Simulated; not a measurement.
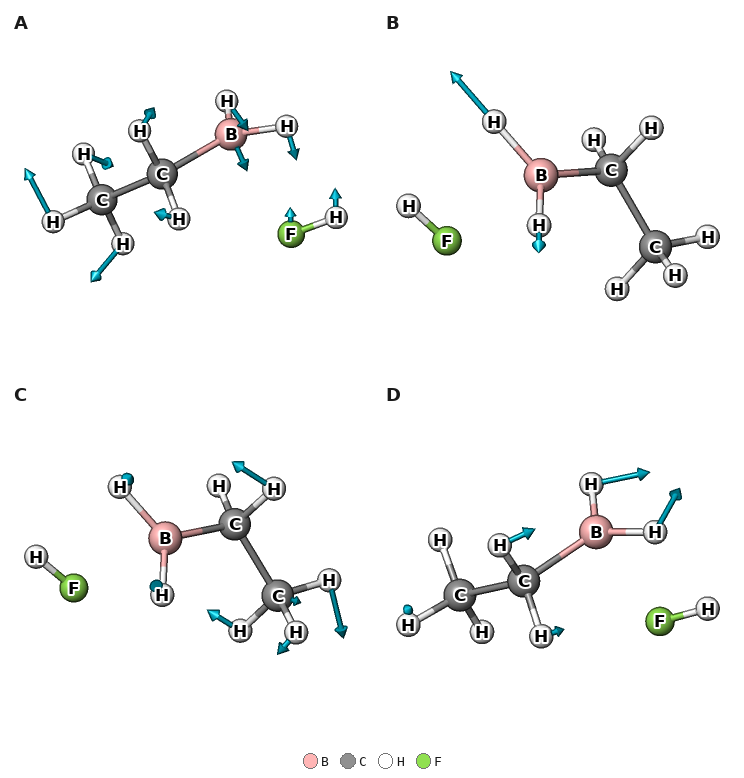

4 normal modes of one molecule or complex, as arrows. Harmonic vibrations computed with RKS PBE0-D4/def2-TZVP at a stationary point of the same level.

**Match the panels to the wavenumbers 140 cm⁻¹, 924 cm⁻¹, 1220 cm⁻¹, 2534 cm⁻¹.**

A: 140 cm⁻¹
B: 2534 cm⁻¹, in-phase stretching of 2 B–H bonds
C: 924 cm⁻¹
D: 1220 cm⁻¹, angle bending

Cost: the PBE0-D4/def2-TZVP vibrational analysis behind this (12 atoms in its input) took 1.7 min (wall time) on 4 threads (processor not recorded). The program was a development build.
